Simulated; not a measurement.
# STM images of Al(531)

Constant-current images of Al(531), simulated with PBE, 12 × 12 k-points in the plane, at a sample bias of −0.4 V and +0.4 V. Heights count from the topmost atom.

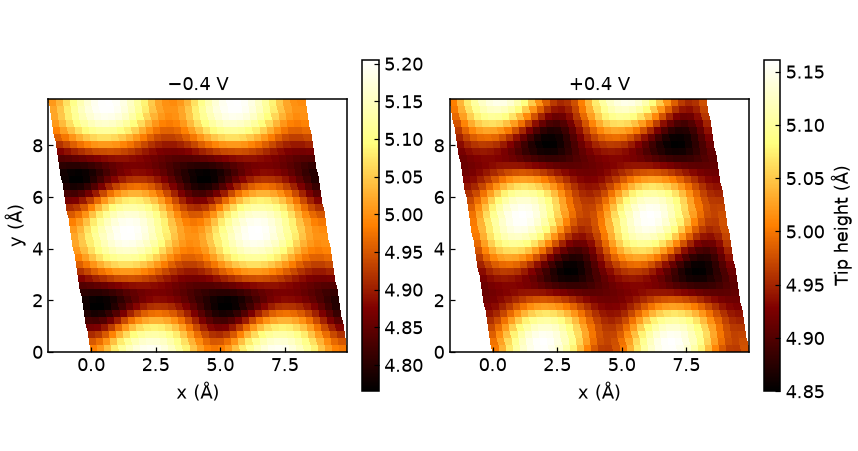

At −0.4 V, where electrons tunnel out of filled states of the sample, the tip stands highest 0.6 Å beside an Al atom of the outermost layer, and its height varies by 0.44 Å. At +0.4 V, where electrons tunnel into empty states of the sample, the tip stands highest 0.3 Å beside an Al atom of the outermost layer, and its height varies by 0.31 Å. The images rest on the density of states at the tip's centre (Tersoff–Hamann), without a real tip's shape or forces.

Run time: 1.7 min on 2 threads of Arm Neoverse V2, shared host (SCF and DOS, PBE, Al, 11 atoms, k-mesh 12×12×1, cutoff 420 eV).
